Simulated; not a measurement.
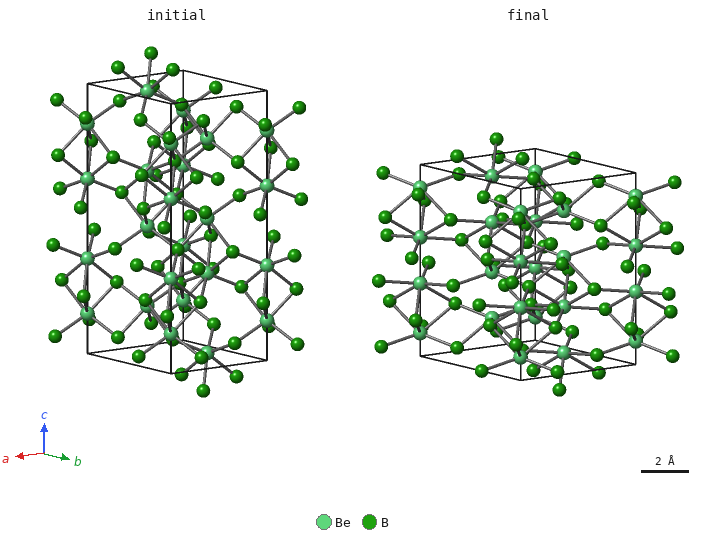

The structure of a crystal of Be2B3 (built on the corundum_167 type) (coarse preliminary run) before (left) and after (right) a relaxation, at one scale.

Style: ball-and-stick. Shown: the conventional cell (3 times the calculation's cell), from a free direction. Lengths and directions refer to the drawn axes.

Case: corundum type (R-3c, No. 167).

Computed with DFT PBE, scalar-relativistic, plane waves, PAW.

Input
```yaml
crystal:
  lattice:
    - [2.2353773743, 1.2905957287, 4.0687225091]
    - [-2.2353773743, 1.2905957287, 4.0687225091]
    - [0.0, -2.5811914576, 4.0687225091]
  atoms:
    - { symbol: Be, position: [0.85218, 0.85218, 0.85218] }
    - { symbol: Be, position: [0.64782, 0.64782, 0.64782] }
    - { symbol: Be, position: [0.14782, 0.14782, 0.14782] }
    - { symbol: Be, position: [0.35218, 0.35218, 0.35218] }
    - { symbol: B, position: [0.05625, 0.44375, 0.75] }
    - { symbol: B, position: [0.75, 0.05625, 0.44375] }
    - { symbol: B, position: [0.44375, 0.75, 0.05625] }
    - { symbol: B, position: [0.94375, 0.55625, 0.25] }
    - { symbol: B, position: [0.25, 0.94375, 0.55625] }
    - { symbol: B, position: [0.55625, 0.25, 0.94375] }
basis:
  ecutwfc: 420
kpoints:
  mp_grid: { grid: [6, 6, 6] }
hamiltonian:
  xc: pbe
scf:
  occupations: { method: gaussian, width: 0.1 }
  lower_state_search: "off"
output:
  forces: true
  stress: true
  eigenvalues: true
relax:
  adjacent_minimum: "off"
  f_tol: 0.04
  max_steps: 70
  cell: { stress_tol: 0.4 }
```

Launched with:
```bash
dft run input.yaml --threads 1 --pin off --max-ram 2560MiB --backend cpu --events-out ev --progress --plain --runs-dir out
```

### What changed between the two?

After 16 accepted moves (18 points after the start) the energy has fallen by 7.058 eV per cell of the calculation. The largest force component goes from 1.5 to 0.00076 eV/Å. Pressure: 40.13 GPa at the start and −0.01 GPa at the end. The SCF was repeated twice at an unchanged geometry on a basis and grid sized afresh for the cell, which shifted the energy by 0.128 eV per cell of the calculation at most. The largest moves relative to the cell, 0.24 Å, are those of Be1, Be2, Be3 and Be4. Be3 goes along −c. Largest moves by element: Be 0.24 Å, B 0.01 Å. The volume changes by +2.4 %, with a = b 4.471 → 5.368 Å (+20.1 %), c 12.206 → 8.666 Å (−29.0 %). Some distances before and after: Be1–B10 1.742 → 1.902 Å, Be1–B5 1.852 → 1.978 Å. Among the angles between lasting bonds that change: B5–Be3–B8 86.4° → 68.9°, Be1–B10–Be3 93.6° → 111.1°, B5–Be3–B6 101.2° → 117.2°. The space group stays R-3c (No. 167). Cost: 34 s on 1 thread of Intel(R) Xeon(R) 6975P-C (Granite Rapids), on a shared host, peak memory 0.4 GiB.
